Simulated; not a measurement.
# Short-range order in amorphous 55Al₂O₃–45Ta₂O₅ (mol %)

Amorphous 55Al₂O₃–45Ta₂O₅ (mol %) at 6.01 g/cm³. 130 atoms were held at 3400 K for 0.75 ps with the machine-learned potential MACE-MP-0b2 and cooled to 300 K within 5 ps, which gives the atoms little time to settle. After that the atoms were relaxed with PBE in the fixed cell. At this density PBE finds a pressure of 2.6 GPa: the cell would rather grow. g(r) compares the number of pairs at each distance with that of a uniform spread of atoms; distances are smeared by 0.07 Å.

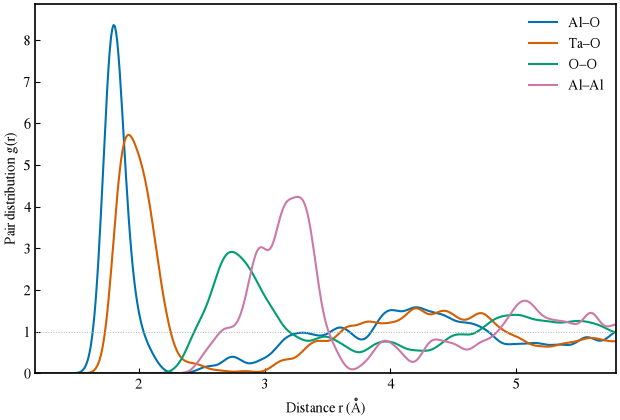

The Al–O bonds average 1.84 Å, with a spread of 0.08 Å. Any cutoff between 2.10 and 2.52 Å counts the same neighbours: 4.50 for each Al atom on average. g(r) of Ta–O peaks at 1.9 Å. Counted to 2.8 Å, a Ta atom has 5.9 O neighbours on average, and 0.1 Å more makes that 6.0. Beyond 5.8 Å, half the width of the box, the cell's own copies would show.

Unless a measurement is named, the values are calculated.

The run (relaxation of atoms, PBE, Ta10Al12O43, 130 atoms, k-mesh 1×1×1, cutoff 420 eV) took 9.3 min on 4 threads of Arm Neoverse N1, shared host.
